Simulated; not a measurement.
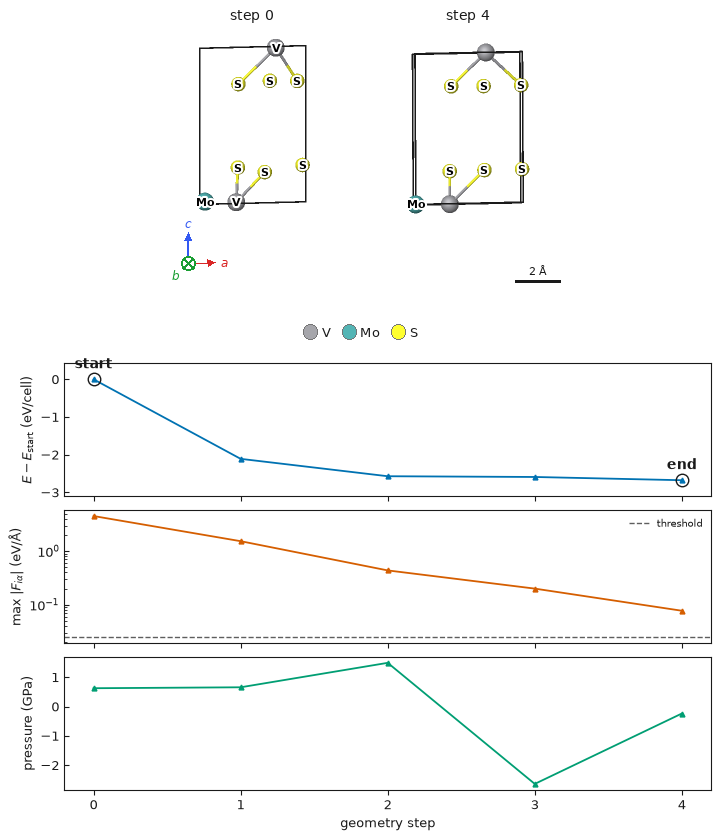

First and last geometry of a relaxation of solid V2MoS6 (a generated structure, set up in P1) (coarse preliminary run), with the history of the run. The picture is a ball-and-stick view of the cell of the calculation, seen along the b axis.

Method: DFT PBE, scalar-relativistic, plane waves, PAW.

Input file:
```yaml
crystal:
  lattice:
    - [5.4080700105, 0.0699248766, 0.0459587068]
    - [-2.6434782857, 4.8476266308, 0.0306358994]
    - [0.0574258523, 0.0773566005, 7.0492078186]
  atoms:
    - { symbol: V, position: [0.344208749, 0.692574468, 1.0081760638] }
    - { symbol: V, position: [0.7174905914, 0.3662484617, 0.9914641032] }
    - { symbol: Mo, position: [0.0483327964, 0.0216860656, 1.0169864603] }
    - { symbol: S, position: [0.661903394, -0.0260882964, 0.7808740039] }
    - { symbol: S, position: [0.3649767623, 0.3389596928, 0.764508286] }
    - { symbol: S, position: [0.9203582968, 0.6381710523, 0.7753116573] }
    - { symbol: S, position: [0.3593390448, -0.0250613803, 0.230067871] }
    - { symbol: S, position: [-0.029772774, 0.3262443959, 0.2360813573] }
    - { symbol: S, position: [0.6131631394, 0.6672655404, 0.1965301974] }
basis:
  ecutwfc: 420
kpoints:
  mp_grid: { grid: [6, 6, 4] }
hamiltonian:
  xc: pbe
scf:
  occupations: { method: gaussian, width: 0.2 }
  lower_state_search: "off"
output:
  forces: true
  stress: true
  eigenvalues: true
relax:
  adjacent_minimum: "off"
  f_tol: 0.025
  max_steps: 60
  cell: { stress_tol: 0.25 }
```

Run as
```bash
dft run input.yaml --threads 1 --pin off --max-ram 2560MiB --backend cpu --events-out ev --progress --plain --runs-dir out
```

### Did the run converge, and what did it change?

The run was cut off at its time limit before the relaxation converged, so the last structure is only a point on the way. Over 4 geometry steps the energy falls by 2.675 eV per cell of the calculation. Largest force component: 4.5 eV/Å at the start, 0.077 eV/Å at the end. The pressure goes from 0.63 to −0.24 GPa. The largest move relative to the cell is that of S6, 0.41 Å roughly along [3 1 0]. By element the largest moves are S 0.41 Å, Mo 0.27 Å, V 0.25 Å. Cell: a 5.409 → 5.520 Å (+2.1 %), b 5.522 → 5.541 Å (+0.3 %), c 7.050 → 6.802 Å (−3.5 %), α 89.4° → 89.9°, β 89.0° → 89.4°, γ 117.9° → 119.7°. Volume −2.9 %. Among the contacts that change: S7–S9 2.647 → 3.146 Å, S5–S6 2.670 → 3.160 Å, S4–S6 2.795 → 3.268 Å, V1–S6 2.745 → 2.357 Å. Bond angles that change, for instance: S6–V2–S8 119.3° → 94.8°, S6–Mo3–S8 157.1° → 179.5°, S4–Mo3–S6 65.3° → 85.2°. The space group stays P1 (No. 1). Cost: 9.7 min on 1 thread of Intel(R) Xeon(R) Processor @ 2.50GHz (Skylake/Cascade Lake), with other jobs on the host, peak memory 0.77 GiB.

Limits of the set-up: without a dispersion correction the spacing of layers or molecules that only dispersion holds together is unreliable.
